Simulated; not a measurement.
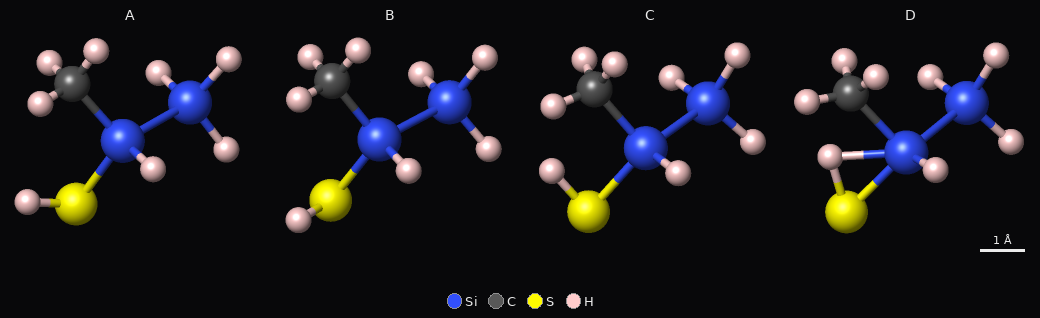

4 geometries from one relaxation of CH₈SSi₂ (started from a transition state, displaced along its imaginary mode), in shuffled order. Style: ball-and-stick. Shown at a tilt.

These are results of an electronic-structure code, RKS PBE0-D4/def2-TZVP, not measurements. Settings: force threshold 0.005 eV/Å; at most 200 steps.

Q: Put them in the order of the run, from the start to the converged end.

A: D, C, A, B. They are steps 0, 3, 7, 22, at +1.561 eV, +0.308 eV, +0.023 eV relative to the last. After 20 accepted moves (22 points after the start) the energy has fallen by 1.561 eV. Largest force component: 1.7 eV/Å at the start, 0.0015 eV/Å at the end. The line search rejected the trial steps at points 8, 11 of the run, counted from 0. The forces were under the threshold at step 16 (counted from 0), but the run went on from there. An H atom moves most after the best rigid fit: 1.48 Å. By element the largest moves are H 1.48 Å, S 0.50 Å, Si 0.34 Å, C 0.33 Å. Among the contacts that change: H–Si 1.760 → 2.637 Å, H–S 1.462 → 1.344 Å, C–Si 1.942 → 1.871 Å, S–Si 2.090 → 2.148 Å. Bond angles that change, for instance: Si–S–H 56.1° → 95.3°, Si–C–H 125.8° → 110.6°, C–Si–S 97.4° → 111.9°. Among other motions, groups turn about S–Si by about 65°, C–Si by about 25°. The run took 66 s on 4 threads of Arm Neoverse V2, on a shared host.
